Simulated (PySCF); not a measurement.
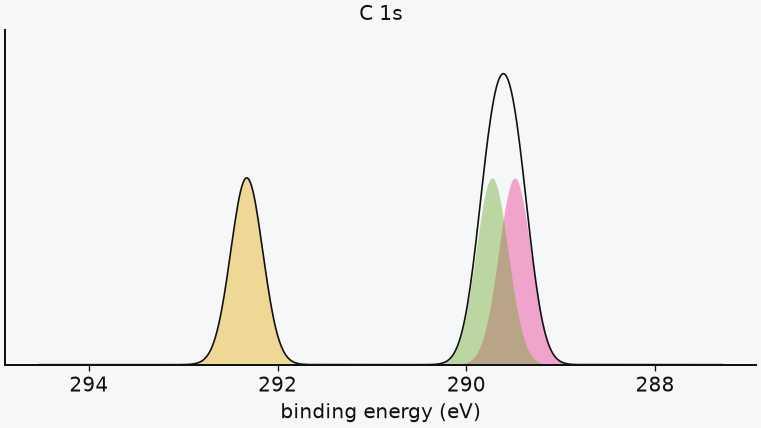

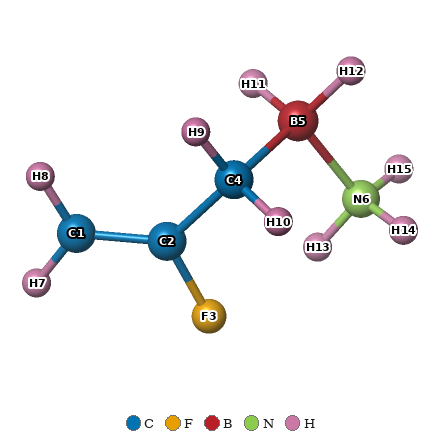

Simulated XPS of C₃H₉BFN, SMILES C=C(F)C[BH2-][NH3+]. Vertical core-electron binding energies by ΔSCF (SCAN, pcX-2 on the ionised atom, pcseg-1 elsewhere, spin-free X2C; PySCF, at a GFN2-xTB geometry (no frequency check)), gas phase, against the vacuum level. One atom of each kind was ionised; within a panel, areas follow the number of like atoms, Gaussians of 0.4 eV full width. Only the regions named are shown. Lines closer than the width merge in the curve.

Which atoms give which peak?

| level | atoms | binding energy (eV) |
| --- | --- | --- |
| C 1s | C2 | 292.3 |
| C 1s | C4 | 289.7 |
| C 1s | C1 | 289.5 |

How large is the chemical shift across the C 1s region?

2.8 eV, from C1 at 289.5 eV to C2 at 292.3 eV.

Caveats: one conformer of a flexible molecule; the tight-binding geometry is rougher than a DFT one and adds to the error.

Timing: the PySCF run behind this (15 atoms in its input) needed 2.8 min of wall time on one thread of Arm Neoverse N1, with a peak memory of 0.65 GiB. The host was shared with other jobs.
